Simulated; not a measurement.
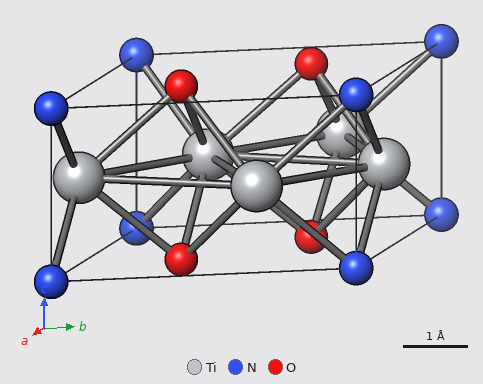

Crystal structure, ball-and-stick style, seen slightly off an axis. Atoms at the boundary of the conventional unit cell (the box) are drawn once for each face, edge or corner they touch.

Ti3NO2, space group P-62m (No. 189), a = 4.949 Å, b = 4.949 Å, c = 2.769 Å, α = 90.00°, β = 90.00°, γ = 120.00°. It goes back to a structure type filled with these elements by a generator (whether the compound takes this form wasn't checked). Earlier steps of the study may have refined or changed the cell and positions. A calculation with the program used it as input.

This one geometry was computed with an electronic-structure code (DFT, plane waves, PAW) at three levels of theory: PBE, PBEsol and PBE+U (U_eff = 4.00 eV on Ti d).

Which level gives the highest pressure at this volume, and what does that say about its equilibrium volume?

Answer. Highest: PBE+U (U_eff = 4.00 eV on Ti d) (6.7 GPa), which points to the largest equilibrium volume. Lowest, with the smallest volume: PBEsol (-8.7 GPa). Levels within 0.5 GPa of each other can't be told apart.

How does the band gap change with the level of theory?

Answer. All levels give a metal.

Collect the results in a table.

Answer.
| level | cutoff (eV) | k-mesh of the run's cell | gap (eV) | pressure (GPa) |
| --- | --- | --- | --- | --- |
| PBE | 420 | 12×12×14 | metal | 0.0 |
| PBEsol | 420 | 12×12×14 | metal | -8.7 |
| PBE+U (U_eff = 4.00 eV on Ti d) | 420 | 12×12×14 | metal | 6.7 |

Gaps are taken on the k-mesh, the band path or extra points of each run.

Wall-clock times with 6 atoms in the input: PBEsol single point, 77 s; PBE single point, 78 s; PBE+U single point, 93 s. They ran on one thread of Intel Xeon 6975P-C (Granite Rapids). Launch command: `dft run input.yaml --threads 1 --pin off --max-ram 2560MiB --backend cpu --events-out ev --progress --plain --runs-dir out`. Each time covers all that its run computed. The hosts were shared, and the program was a development build.
